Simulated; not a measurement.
**I(V) of Al(100) + 2 layers Cr(100) / 4.0 Å vacuum / Al(100)**

How does Al(100) + 2 layers Cr(100) / 4.0 Å vacuum / Al(100) conduct as the bias rises, and where does the voltage fall?

Program: an electronic-structure code. Level of theory: plane-wave DFT, PBE, PAW files; density and current solved under bias between two reservoirs (Landauer), atoms on ideal sites; PAW set soft_1. Results are calculated unless marked as measured.

## (1) Starting point

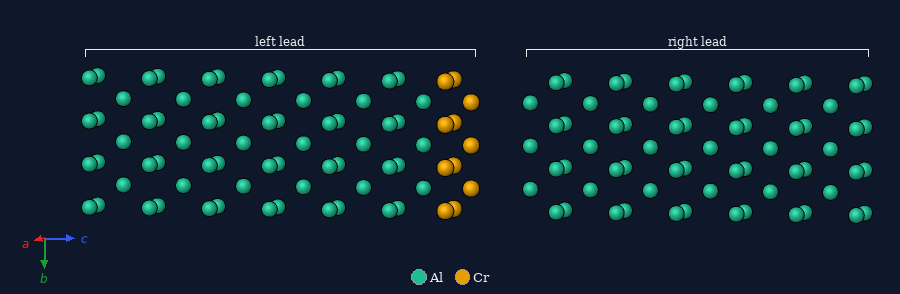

The starting structure, seen from the side, with the c axis across the page (aluminium teal, chromium orange). 1×3×1 cells are drawn. Some periodic images of atoms are drawn too.

The cell holds 26 atoms: 24 Al and 2 Cr. Its edges and angles: a = 2.862 Å, b = 2.862 Å, c = 65.735 Å, α = 90.0°, β = 90.0°, γ = 90.0°. It derives from Al and Cr. Regions: left lead, 14 atoms (12 Al and 2 Cr); right lead, 12 atoms (12 Al). Vacuum lies along c.

## (2) The bias sweep

The density is solved on a 7×7 mesh with one point along the slab's normal, since vacuum closes the cell; the transmission takes a finer 14×14 mesh, because tunnelling weighs small parts of the zone. The current is taken at 300 K, and the energy step of 0.036 eV resolves that Fermi function; the density is filled with the wider smearing of 0.1 eV, which the coarser mesh needs. The outer part of each lead acts as a reservoir. Both signs of the bias are run because the two electrodes differ.

input.yaml

```yaml
crystal:
  lattice:
    - [2.862347037, 0.0, 0.0]
    - [0.0, 2.862347037, 0.0]
    - [0.0, 0.0, 65.7352830134]
  atoms:
    - { symbol: Al, position: [0.0, 0.0, 0.1064877137] }
    - { symbol: Al, position: [0.5, 0.5, 0.1372776474] }
    - { symbol: Al, position: [0.0, 0.0, 0.168067581] }
    - { symbol: Al, position: [0.5, 0.5, 0.1988575146] }
    - { symbol: Al, position: [0.0, 0.0, 0.2296474482] }
    - { symbol: Al, position: [0.5, 0.5, 0.2604373818] }
    - { symbol: Al, position: [0.0, 0.0, 0.2912273154] }
    - { symbol: Al, position: [0.5, 0.5, 0.322017249] }
    - { symbol: Al, position: [0.0, 0.0, 0.3528071826] }
    - { symbol: Al, position: [0.5, 0.5, 0.3835971163] }
    - { symbol: Al, position: [0.0, 0.0, 0.4143870499] }
    - { symbol: Al, position: [0.5, 0.5, 0.4451769835] }
    - { symbol: Cr, position: [0.0, 0.0, 0.4717055983] }
    - { symbol: Cr, position: [0.5, 0.5, 0.4939728944] }
    - { symbol: Al, position: [0.5, 0.5, 0.5548230165] }
    - { symbol: Al, position: [0.0, 0.0, 0.5856129501] }
    - { symbol: Al, position: [0.5, 0.5, 0.6164028837] }
    - { symbol: Al, position: [0.0, 0.0, 0.6471928174] }
    - { symbol: Al, position: [0.5, 0.5, 0.677982751] }
    - { symbol: Al, position: [0.0, 0.0, 0.7087726846] }
    - { symbol: Al, position: [0.5, 0.5, 0.7395626182] }
    - { symbol: Al, position: [0.0, 0.0, 0.7703525518] }
    - { symbol: Al, position: [0.5, 0.5, 0.8011424854] }
    - { symbol: Al, position: [0.0, 0.0, 0.831932419] }
    - { symbol: Al, position: [0.5, 0.5, 0.8627223526] }
    - { symbol: Al, position: [0.0, 0.0, 0.8935122863] }
kpoints:
  mp_grid: { grid: [7, 7, 1] }
hamiltonian:
  xc: pbe
  pseudopotentials: { kind: paw, paw: { folder: soft_1 } }
scf:
  occupations: { method: fermi_dirac, width: 0.1 }
  max_iter: 80
output:
  current_voltage:
    leads: [[5, 7], [19, 21]]
    bias: [0.5, -0.5, 1.0, -1.0]
    kmesh: [14, 14]
    de: 0.036
    electrode_ends: [13, 14]
  write_potential: true
  write_density: true
  volumetric_format: npy
  elf: true
```

Launch:

```sh
$ dft run input.yaml --threads 4 --pin off --max-ram 15360MiB --backend cpu --events-out ev --progress --plain --runs-dir out
```

Numbers of over 12 decimals in the logs are rounded to 6 here.

The program printed:

```text
Engine: dft, x86_64-unknown-linux-gnu
Pseudopotentials: kind: paw
Pseudopotential: Al, paw, valence charge 3, recommended cutoff 420 eV (normal), soft_1/Al.paw
Pseudopotential: Cr, paw, valence charge 14, recommended cutoff 420 eV (normal), soft_1/Cr.paw
Functional definition: PBE
  parameter kappa = 0.804
  parameter beta = 0.066725
  exchange = pbe_x(kappa = kappa, mu = beta*pi^2/3)
  correlation = pbe_c(beta = beta)
Crystal: 26 atoms, lattice volume = 538.571 Å³
Basis set: ecut = 420 eV, 10535 PW (Γ)
Bands: 76, of which v1, the nominal top of the filled ones, is band 50 counted from 1 (49 counted from 0)
Symmetry: 8 space group operations
Space group: P4mm (ITA 99), of the structure as read, at distance tolerance 8.1e-5 Å
k-points: 10 of 49
Non-local potential: Al, projectors of the file, l = 0: 2, l = 1: 2, l = 2: 1
Non-local potential: Cr, projectors of the file, l = 0: 3, l = 1: 2, l = 2: 3, l = 3: 1
PAW form: soft (Blöchl's): semilocal exchange-correlation on the pseudo side does not see the compensation charge
PAW one-centre angular grid: Al, 110 points (default); XC on 64 Gauss nodes
PAW one-centre angular grid: Cr, 590 points (default); XC on 64 Gauss nodes
Initial wavefunctions: pseudopotential atomic-orbital guess
Functional: x = pbe(κ = 0.804, μ = 0.219515), c = pbe(β = 0.066725)
SCF iter   1: F=—  HF=-19660.527436 eV  |F-HF|=—  |Δ(HF+E_count)|=         —  Δρ=9.33e-2  dr2=4.44e2  ethr=3.10e-3  ⟨swp⟩=10.0  Hψ=4210  notcnv=0  defer=6
preconditioner: auto → LDOS  [metal: Δε(μ)=0.011 eV  Ē_g=6.366 eV  σ=0.100 eV  W_gap=0.03  n_scr=42 (ndim 8)  ℏωp=14.7 eV  f_vac=0.146  D(μ)=11.40/eV (n_scr^D=40)  β→1.0]
SCF iter   2: F=—  HF=-19682.368019 eV  |F-HF|=—  |Δ(HF+E_count)|=    2.18e1  Δρ=2.17e-1  dr2=1.19e3  ethr=3.10e-3  ⟨swp⟩=7.9  Hψ=2949  notcnv=0  defer=46  recentre
SCF iter   3: F=—  HF=-19657.223002 eV  |F-HF|=—  |Δ(HF+E_count)|=    2.51e1  Δρ=8.65e-2  dr2=3.79e2  ethr=3.10e-3  ⟨swp⟩=8.1  Hψ=3105  notcnv=0  defer=51
SCF iter   4: F=—  HF=-19653.097995 eV  |F-HF|=—  |Δ(HF+E_count)|=    4.13e0  Δρ=2.42e-2  dr2=1.26e1  ethr=3.10e-3  ⟨swp⟩=6.1  Hψ=2146  notcnv=0  defer=44
SCF iter   5: F=—  HF=-19652.922647 eV  |F-HF|=—  |Δ(HF+E_count)|=   1.75e-1  Δρ=2.41e-2  dr2=2.54e1  ethr=3.10e-3  ⟨swp⟩=2.9  Hψ=1201  notcnv=0  defer=42
SCF iter   6: F=—  HF=-19654.447882 eV  |F-HF|=—  |Δ(HF+E_count)|=    1.53e0  Δρ=7.16e-2  dr2=1.52e2  ethr=3.10e-3  ⟨swp⟩=4.3  Hψ=1325  notcnv=0  defer=45  recentre
SCF iter   7: F=—  HF=-19652.797023 eV  |F-HF|=—  |Δ(HF+E_count)|=    1.65e0  Δρ=1.78e-2  dr2=1.40e1  ethr=3.10e-3  ⟨swp⟩=2.9  Hψ=1098  notcnv=0  defer=44
SCF iter   8: F=—  HF=-19652.735014 eV  |F-HF|=—  |Δ(HF+E_count)|=   6.20e-2  Δρ=5.29e-3  dr2=9.93e-1  ethr=3.10e-3  ⟨swp⟩=1.9  Hψ=807  notcnv=0  defer=43
[...]
bias -1 V, iteration  8: dr2 2.18e-5 eV, mean Fermi level 5.7828 eV
bias -1 V, iteration  9: dr2 3.30e-6 eV, mean Fermi level 5.7828 eV
bias -1 V, iteration 10: dr2 3.20e-7 eV, mean Fermi level 5.7828 eV
bias -1 V, iteration 11: dr2 8.23e-9 eV, mean Fermi level 5.7828 eV
transmission: 128 of 1224 steps passed
transmission: 248 of 1224 steps passed
[...]
transmission: 1224 of 1224 steps passed
WARN: The output density's exchange-correlation potential varies sharply where the density is thin. Do not read a vacuum level from v_tot or v_xc, or from such a field of the output density. On a cell that repeats whose density bears no net charge and no dipole along the vacuum's axis use v_es (v_loc + v_h of the components); under efield.dipole_correction with no amplitude use v_es + v_field, which holds any externa [...]
SCF converged after 18 iterations
Free energy (F): -19652.730779 eV
Harris-Foulkes:  -19652.730779 eV  (|F-HF|=1.38e-8)
Internal energy: -19652.260424 eV  (E = F + TS)
E sigma→0 (E₀):  -19652.495601 eV
Entropy (-TS):   -0.470356 eV (-18.091 meV/atom)
Fermi energy:    5.784924 eV
--- Per-component energies (eV) ---
  E_band       = -551.232332
  E_kinetic    = 1131.981227
  E_local      = -118311.332374  (includes V_loc(G=0)·N_el)
  E_nonlocal   = 327.639817
  E_hartree    = 58955.709566
  E_xc         = -1127.819587
  E_vxc        = -983.665369  (∫ρ·V_xc dr)
  E_paw        = -13704.848110  (= ΣΔE_a)
  E_vpaw       = -627.250761  (= ΣTr[D̂ρ^β])
  E_aug_tail   = 0.001564  (compensation charges beyond the density's cutoff)
  E_ewald      = 53076.407474
  E_smearing   = -0.470356  (= −TS)
  E_closure    = -0.000000  (closes the sum)
  Σ components = -19652.730779   (vs F -19652.730779, Δ=0.00e0)
--- Band table (eV; the first three rows and the last of 10) ---
  k-point 0: bands = [... 46 lower, 7.0600, 7.0600, 7.7478, 7.8619, 8.0619, 8.7649, 9.2236, 9.6329, ... 22 higher]
  k-point 1: bands = [... 46 lower, 7.0287, 7.3251, 7.3899, 7.4012, 7.5911, 7.6089, 7.6151, 7.7512, ... 22 higher]
  k-point 2: bands = [... 46 lower, 4.9991, 5.3477, 5.3517, 5.4013, 5.4389, 5.5883, 5.8836, 6.2659, ... 22 higher]
  k-point 9: bands = [... 46 lower, 5.1106, 5.2087, 5.3059, 5.3183, 5.6398, 5.6420, 5.7332, 5.8157, ... 22 higher]
--- Current–voltage curve ---
  leads      : [5, 7] from 7.00 to 29.26 and [19, 21] from 36.47 to 58.74 Å, reservoirs outside 21.17 and 44.57
  electrodes : end at 32.47 and 36.47 Å
  density    : 130 bands, filled at a thermal energy of 1.000e-1 eV; current at 300 K
  bias (V)   current (A)   every other point   every other energy   edges, levels   drop (V)   electrons moved   misfit (meV)   iterations
        +0      0.0000e0            0.0000e0             0.0000e0        0.0000e0     +0.000            0.00e0           51.3   7
      +0.5     4.8258e-6           4.6020e-6            4.8092e-6       1.6266e-9     +0.454           4.78e-3           59.3   11
      -0.5    -3.8326e-6          -3.9127e-6           -3.8611e-6      1.4175e-10     -0.471          -5.98e-3           43.4   10
        +1     1.0123e-5           1.0773e-5            1.0155e-5       2.6437e-9     +0.899           7.59e-3           62.2   10
        -1    -6.8374e-6          -6.4880e-6           -6.8724e-6       1.9183e-9     -0.939          -5.73e-3           39.8   11
  At 0 V the conductance is 9.2945e-6 S, 1.1344e14 S/m².
```

It took 5.7 min on 4 threads of AMD EPYC 7R13 (Zen 3), shared host; peak memory 2.1 GiB; 21 min of CPU time.

This run has no spin polarisation, although Cr can carry a moment.

Numbers from this step:

| Item | Value |
| --- | --- |
| free energy | -19652.7308 eV |
| energy at zero smearing | -19652.4956 eV |
| Fermi energy | 5.785 eV |
| conductance at 0 V | 1.13e14 S/m² |
| conductance at 0 V per cell | 0.1200 G₀ |
| current at 0.5 V | 4.83e-6 A |
| voltage drop at 0.5 V | 0.4535 V |
| current at -0.5 V | -3.83e-6 A |
| voltage drop at -0.5 V | -0.4709 V |
| current at 1 V | 1.01e-5 A |
| voltage drop at 1 V | 0.8994 V |
| current at -1 V | -6.84e-6 A |
| voltage drop at -1 V | -0.9391 V |
| cell area | 8.193 Å² |
| I/V at the lowest positive bias, per cell | 0.1246 G₀ |

Cell area 8.193 Å². The current through one cell, I by bias:

| bias (V) | current through one cell, I (μA) |
| --- | --- |
| -1.000 | -6.84 |
| -0.500 | -3.83 |
| 0.000 | 0 |
| 0.500 | 4.83 |
| 1.000 | 10.1 |

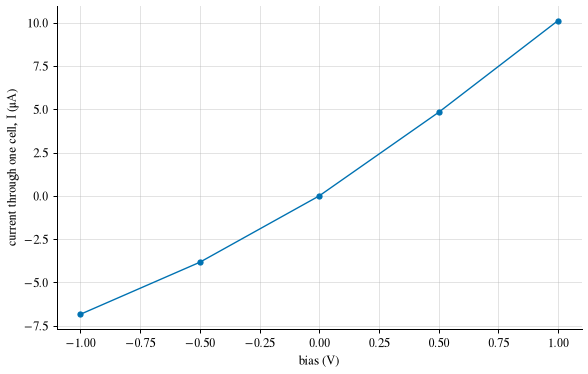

Current through one cell, I, plotted against bias.

Curves for up to five of the biases; the window between the two Fermi levels is ±V/2. The transmission per spin, zone mean by energy, zero at the mean Fermi level; read off at these points:

| energy (eV) | 0 V | 0.5 V | -0.5 V | 1 V | -1 V |
| --- | --- | --- | --- | --- | --- |
| -0.792 | - | - | - | 0.104 | 0.0440 |
| -0.648 | - | - | - | 0.138 | 0.118 |
| -0.504 | - | 0.115 | 0.131 | 0.113 | 0.0968 |
| -0.360 | - | 0.127 | 0.125 | 0.106 | 0.106 |
| -0.216 | 0.139 | 0.143 | 0.102 | 0.135 | 0.0749 |
| -0.180 | 0.142 | 0.151 | 0.133 | 0.112 | 0.0647 |
| -0.072 | 0.104 | 0.149 | 0.0970 | 0.146 | 0.0875 |
| 0.000 | 0.126 | 0.140 | 0.0935 | 0.155 | 0.109 |
| 0.036 | 0.130 | 0.0851 | 0.141 | 0.142 | 0.0895 |
| 0.072 | 0.0907 | 0.0907 | 0.0893 | 0.143 | 0.0713 |
| 0.216 | 0.0889 | 0.0840 | 0.0739 | 0.131 | 0.0783 |
| 0.360 | - | 0.115 | 0.0958 | 0.123 | 0.0685 |
| 0.504 | - | 0.120 | 0.0851 | 0.132 | 0.0988 |
| 0.648 | - | - | - | 0.130 | 0.166 |
| 0.792 | - | - | - | 0.139 | 0.203 |

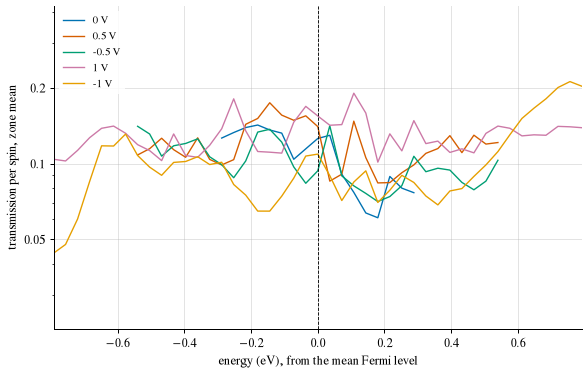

Transmission per spin, zone mean against energy.

The open channels of the leads at 0 V, zone mean by energy, zero at the Fermi level:

| energy (eV) | channels left | channels right |
| --- | --- | --- |
| -0.288 | 1.62 | 1.62 |
| -0.252 | 1.54 | 1.54 |
| -0.216 | 1.56 | 1.56 |
| -0.180 | 1.56 | 1.56 |
| -0.144 | 1.60 | 1.60 |
| -0.108 | 1.62 | 1.62 |
| -0.072 | 1.66 | 1.66 |
| -0.036 | 1.60 | 1.60 |
| 0.000 | 1.70 | 1.70 |
| 0.036 | 1.58 | 1.58 |
| 0.072 | 1.62 | 1.62 |
| 0.108 | 1.70 | 1.70 |
| 0.144 | 1.68 | 1.68 |
| 0.180 | 1.67 | 1.67 |
| 0.216 | 1.71 | 1.71 |
| 0.252 | 1.63 | 1.63 |
| 0.288 | 1.63 | 1.63 |

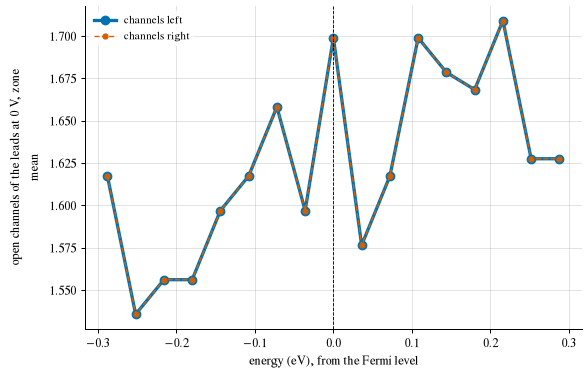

Open channels of the leads at 0 V, zone mean, plotted against energy.

Hartree potential energy less that at 0 V, planar mean against z:

| z (Å) | 0.5 V (eV) | -0.5 V (eV) | 1 V (eV) | -1 V (eV) |
| --- | --- | --- | --- | --- |
| 0 | -0.0208 | -0.00938 | -0.0305 | -0.0229 |
| 10 | 0.250 | -0.241 | 0.499 | -0.488 |
| 20 | 0.230 | -0.225 | 0.456 | -0.453 |
| 30 | 0.191 | -0.208 | 0.374 | -0.418 |
| 40 | -0.211 | 0.231 | -0.424 | 0.466 |
| 50 | -0.244 | 0.251 | -0.474 | 0.495 |
| 60 | -0.257 | 0.254 | -0.500 | 0.507 |

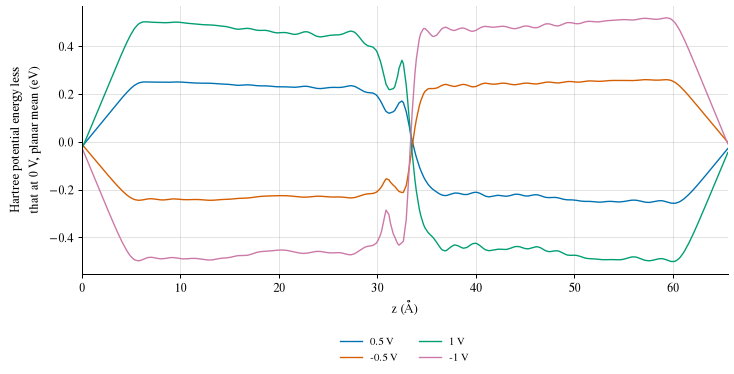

Hartree potential energy less that at 0 V, planar mean, plotted against z.

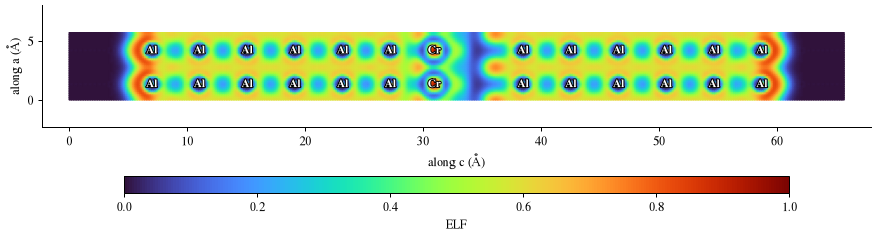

ELF in the ca plane at fractional y = 0.000, with atoms of Al and Cr within 0.2 Å of it. It is the smooth field of the valence electrons, not physical close to the nuclei. The map starts off the cell's origin, so that atoms lie inside it.

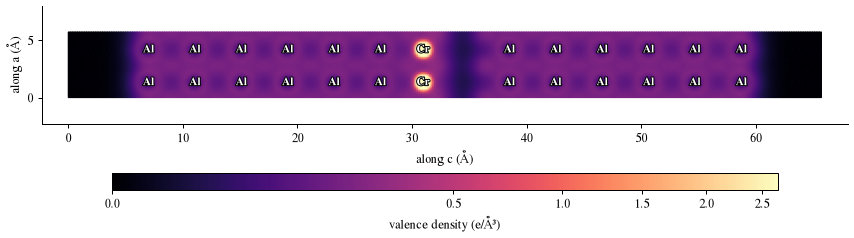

Valence density in the ca plane at fractional y = 0.000, with atoms of Al and Cr within 0.2 Å of it. It is the smooth field of the valence electrons, not physical close to the nuclei. The map starts off the cell's origin, so that atoms lie inside it. The colour scale is stretched toward low values.

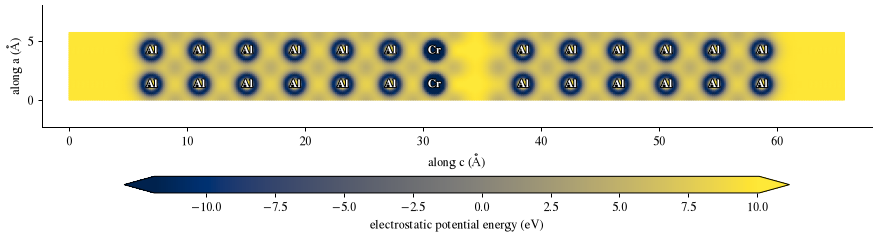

Electrostatic potential energy in the ca plane at fractional y = 0.000, with atoms of Al and Cr within 0.2 Å of it. With pseudopotentials it is smooth inside the atoms' cores, unlike the true potential. The map starts off the cell's origin, so that atoms lie inside it.

The biased cycles converged, and the potential of a lead differs from one period to the next by at most 62 meV, more than the few hundredths of an eV wanted.

By hand: at 1 V the transmission averages 0.131 per spin between −V/2 and V/2, so I ≈ G0 T V = 7.748×10⁻⁵ S × 0.131 × 1 V = 1.0e-5 A, against 1.0e-5 A from the program's sum.

## (3) Differences of the sweep

This step: plane-wave DFT, PBE, PAW files; density and current solved under bias between two reservoirs (Landauer), differences of the sweep; PAW set soft_1.

Table of dI/dV by differences by bias:

| bias (V) | dI/dV by differences (G0 a cell) |
| --- | --- |
| -0.750 | 0.0776 |
| -0.250 | 0.0989 |
| 0.250 | 0.125 |
| 0.750 | 0.137 |

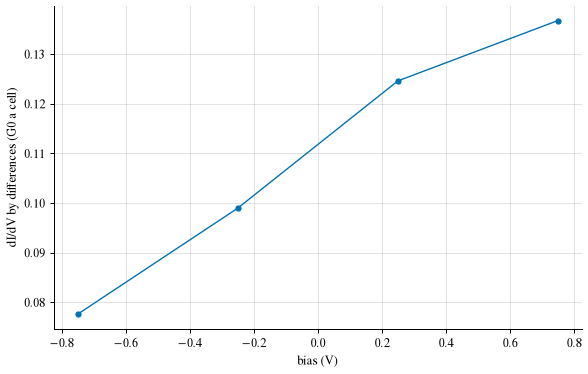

dI/dV by differences against bias.

Rectification, by row:

| \|V\| (V) | I(+V) / \|I(-V)\| |
| --- | --- |
| 0.5 | 1.259 |
| 1 | 1.481 |

## (4) Results

```yaml
conductance_at_0_v: 1.1e14 S/m²
current_density_at_minus_1_v: -8.35e13 A/m²
current_density_at_minus_0p5_v: -4.68e13 A/m²
current_density_at_0p5_v: 5.89e13 A/m²
current_density_at_1_v: 1.24e14 A/m²
voltage_drop_at_1_v: 0.899 V
```

The junction passes 1.2e14 A/m² at 1 V and has a conductance of 1.1e14 S/m² at 0 V. With 0.12 G0 per surface cell the junction lies between tunnelling and contact. 89.9 % of the bias falls between the cuts in the two leads at 1 V, the rest at the reservoirs. From 0.5 to 1 V in size, I/V changes by a factor of 1.0 on the positive branch (near linear) and 0.89 on the negative one (near linear). At ±1 V the current is 1.5 times larger when the lower lead has the higher Fermi level, and the half mesh gives the same sense (1.7). The leads' potential fails to repeat by up to 62 meV, more than the few hundredths of an eV wanted. On every other k-point the current differs by up to 6.4 % (at 1 V), a sign, though no proof, that the mesh serves. The runs have no spin polarisation, although Cr can order magnetically, which would change the channels. Cr(100) is compressed by 0.75 % in plane to fit Al(100), at its own atomic volume.

[Logs are printed without paths, hosts, clocks, repeated set-up lines and the standing remarks that a program may print on its own settings, such as how far it seeks lower states.]

[Hosts, paths, dates, database ids (printed as entryN), source tags and the programs' standing remarks are cut or masked in the printed files.]
